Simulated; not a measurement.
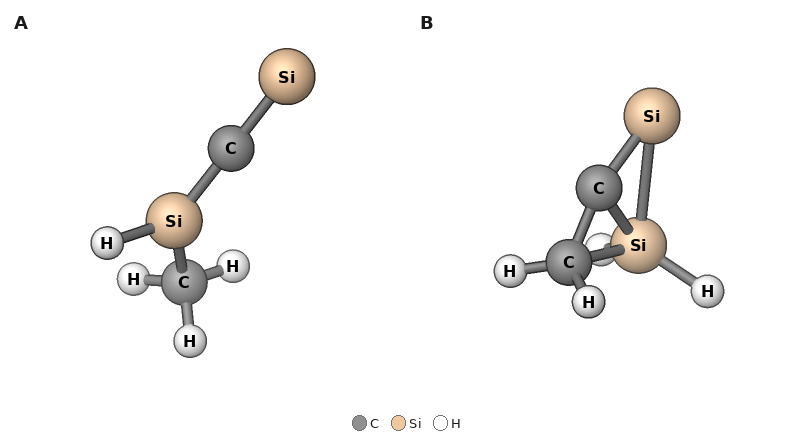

2 stationary structures of one formula. Geometries: PBE0-D4/def2-TZVP. Electronic energies: RHF-CCSD(T) (frozen core)/def2-TZVPP, without zero-point energy. No frequency run is at hand to confirm each as a minimum. Each is one conformer, not always the lowest.

### Rank them by energy, lowest first.

B is lowest (Cs); A lies 7.1 kcal/mol above it (Cs).

Give E(B) − E(A) in kcal/mol at these levels too: ωB97M-V/def2-TZVPP; PBE-D4/def2-TZVPP; RHF-CCSD(T) (frozen core)/def2-TZVPP; PBE0-D4/def2-TZVPP; B3LYP-D4/def2-TZVPP; r2SCAN-D4/def2-TZVPP; PBE0-D4/def2-TZVP.

| level | E(B) − E(A) (kcal/mol) |
| --- | --- |
| ωB97M-V/def2-TZVPP | −7.8 |
| PBE-D4/def2-TZVPP | −10.2 |
| RHF-CCSD(T) (frozen core)/def2-TZVPP | −7.1 |
| PBE0-D4/def2-TZVPP | −11.2 |
| B3LYP-D4/def2-TZVPP | −3.1 |
| r2SCAN-D4/def2-TZVPP | −10.3 |
| PBE0-D4/def2-TZVP | −11.3 |

Run times: 14 timed runs behind this (inputs of 8 atoms) took 2.4 to 49 s of wall time each (median 4.8 s), on 2 threads of Arm Neoverse V1. The hosts were shared, so the times are rough. The program was a development build.
